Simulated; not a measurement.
## Correcting a cheap level on O-containing radicals

The atomisation energy (no zero-point term) in kJ/mol of 7 O-containing radicals: x at MP2/def2-SVP, y at CCSD(T)/CBS estimate. Shapes, held fixed at every level: PBE0-D4/def2-TZVP. Flexible molecules stand in one conformer, not always the lowest. Programs: an electronic-structure code.

```
                       molecule  x (kJ/mol)  y (kJ/mol)
 Si2H5O2 (SMILES O[SiH]O[SiH3])        2880        3117
  C2H5OSi (SMILES C=C[SiH2][O])        3115        3296
CH7OSi2 (SMILES O[SiH2]C[SiH2])        3458        3698
      C3H6O (SMILES C[C](C)[O])        3606        3744
C2H5O2Si (SMILES CC(=O)O[SiH2])        3772        3904
        C3H7O (SMILES [CH2]COC)        3966           ?
   C3H5O2 (SMILES [CH2]OC(C)=O)        3992        4094
```

Question: Fit y = c + s·x to the known rows and predict y for C3H7O.

Answer: 
1. Means of the 6 rows: x = 3470.50, y = 3642.2.
2. Σ(Δx)² = 856452, Σ(Δx·Δy) = 760848, so the slope is 760848/856452 = 0.88837.
3. Intercept: 3642.2 − (0.88837) × 3470.50 = 559.1. The largest residual of the fit is 67.
4. C3H7O: 559.1 + 0.88837 × 3966 = 4082 kJ/mol.

CCSD(T)/CBS estimate gives 4121 kJ/mol, so the prediction is off by -39 kJ/mol, within the largest residual. Uncorrected, MP2/def2-SVP misses it by -155 kJ/mol, and the other rows by 172 on average. The line removes about 70 % of this miss. Left out in turn, the other rows are missed by 30 kJ/mol on average, so much of the error is systematic among these molecules. Open shells run unrestricted. The CBS estimate extrapolates MP2 from def2-TZVPP and def2-QZVPP and adds CCSD(T) − MP2 in the triple-zeta set, cores frozen.

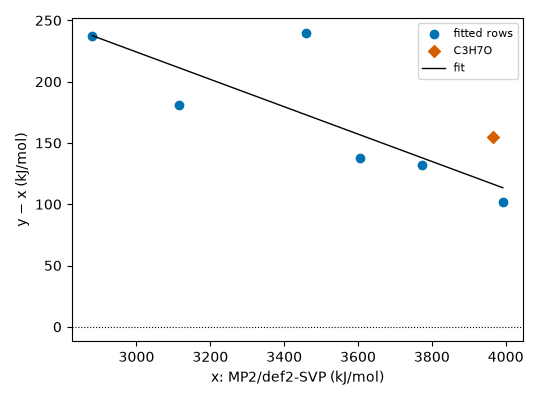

The correction y − x against x, with the fitted line and the withheld molecule.

Timing: 7 of the runs behind this (CCSD(T)/def2-SVP single point; inputs of 9 to 11 atoms) took 8.5 to 27 s of wall time each (median 11 s), on 2 to 4 threads of various AMD EPYC, Arm Neoverse and Intel Xeon processors (where recorded). Launch command of the longest: `dft run in.yaml --threads 2 --pin off --events-out ev --progress --plain --max-ram 32768MiB --backend cpu`. Some hosts were shared, and the program was a development build.
